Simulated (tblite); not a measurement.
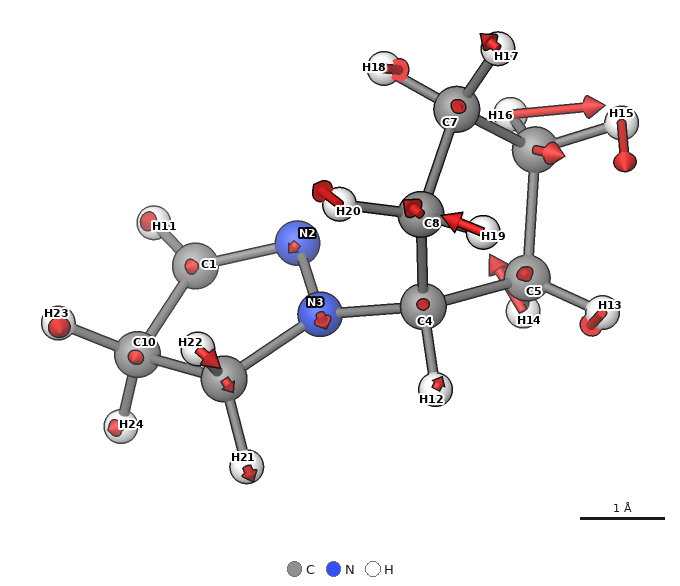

This is a relaxation of C8H14N2. The starting structure is drawn; red arrows show the displacements, at their true length. The two geometries are superimposed by the best rigid fit.

The picture is a ball-and-stick view, seen from a free direction.

Theory: GFN2-xTB geometry optimisation, gas phase in tblite 0.8.0. 

### Atoms of which element are displaced furthest, and by how much?

Hydrogen: up to 1.29 Å, against 0.52 Å for carbon.

### Describe the change and its energy.

The largest move after the best rigid fit is that of an H atom, 1.29 Å. Largest moves by element: H 1.29 Å, C 0.52 Å, N 0.25 Å. Some distances before and after: C–C 1.512 → 1.548 Å, C–N 1.302 → 1.270 Å, C–C 1.484 → 1.512 Å, C–H 1.095 → 1.072 Å. Among the angles between lasting bonds that change: C–C–H 113.3° → 107.9°, C–N–N 105.5° → 110.8°, C–C–H 108.3° → 112.5°. Groups turn about C–C by about 50°, C–C by about 45°, C–C by about 35°. Over 152 geometry steps the energy falls by 6.17 kcal/mol.

Run time: the GFN2-xTB geometry optimisation behind this (24 atoms in its input) took 0.74 s (wall time) on one thread of AMD EPYC 9R45, with a peak memory of 0.18 GiB. The host was shared, so the time is rough.
